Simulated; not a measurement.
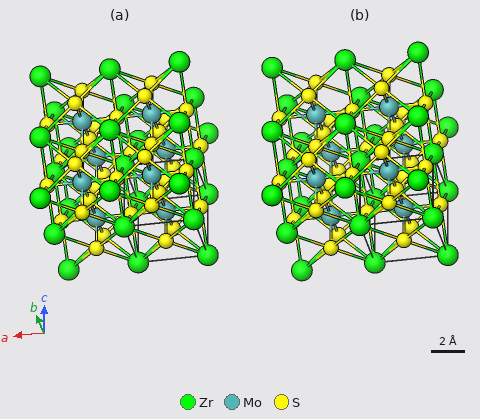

The structure of a crystal of ZrMoS3 (a generated structure, set up in Pm-3m) (coarse preliminary run) before (left) and after (right) a relaxation, at one scale.

A ball-and-stick model of the cell of the calculation, repeated 2 × 2 × 2 with one cell outlined, seen from a free direction.

All numbers below come from DFT PBE, scalar-relativistic, plane waves, PAW.

The input:
```yaml
crystal:
  lattice:
    - [4.41184388, 0.0, 0.0]
    - [0.0, 4.41184388, 0.0]
    - [0.0, 0.0, 4.41184388]
  atoms:
    - { symbol: Zr, position: [0.0, 0.0, 0.0] }
    - { symbol: Mo, position: [0.5, 0.5, 0.5], spin: 1.0 }
    - { symbol: S, position: [0.5, 0.5, 0.0] }
    - { symbol: S, position: [0.0, 0.5, 0.5] }
    - { symbol: S, position: [0.5, 0.0, 0.5] }
basis:
  ecutwfc: 420
kpoints:
  mp_grid: { grid: [4, 4, 4] }
hamiltonian:
  xc: pbe
scf:
  occupations: { method: gaussian, width: 0.1 }
  lower_state_search: "off"
output:
  forces: true
  stress: true
  eigenvalues: true
  populations: true
magnetization:
  spin_polarized: true
relax:
  adjacent_minimum: "off"
  f_tol: 0.04
  max_steps: 70
  cell: { stress_tol: 0.4 }
```

Launched with:
```bash
dft run input.yaml --threads 1 --pin off --max-ram 2560MiB --backend cpu --events-out ev --progress --plain --runs-dir out
```

What changed between the two?

No atom moves by more than 0.005 Å relative to the cell. Cell: a = b = c 4.412 → 4.627 Å (+4.9 %). Volume +15.3 %. Some distances before and after: Zr1–S3 3.120 → 3.272 Å, Mo2–S3 2.206 → 2.313 Å. The space group stays Pm-3m (No. 221). Over 1 accepted move (2 points after the start) the energy falls by 0.789 eV per cell of the calculation. All forces vanish by symmetry, so only the cell relaxes. The pressure goes from 21.70 to 0.09 GPa. The SCF was repeated once at an unchanged geometry on a basis and grid sized afresh for the cell, which shifted the energy by 2.0 meV per cell of the calculation at most. The program noted that the starting moments weren't kept. The run may lie on a higher electronic state than the lowest, so the end point isn't shown to be the ground-state structure.

The PBE cell relaxation behind this (5 atoms in its input) took 18 s of wall time on one thread of Arm Neoverse V1, with a peak memory of 0.39 GiB. The host was shared with other jobs. The program was a development build.
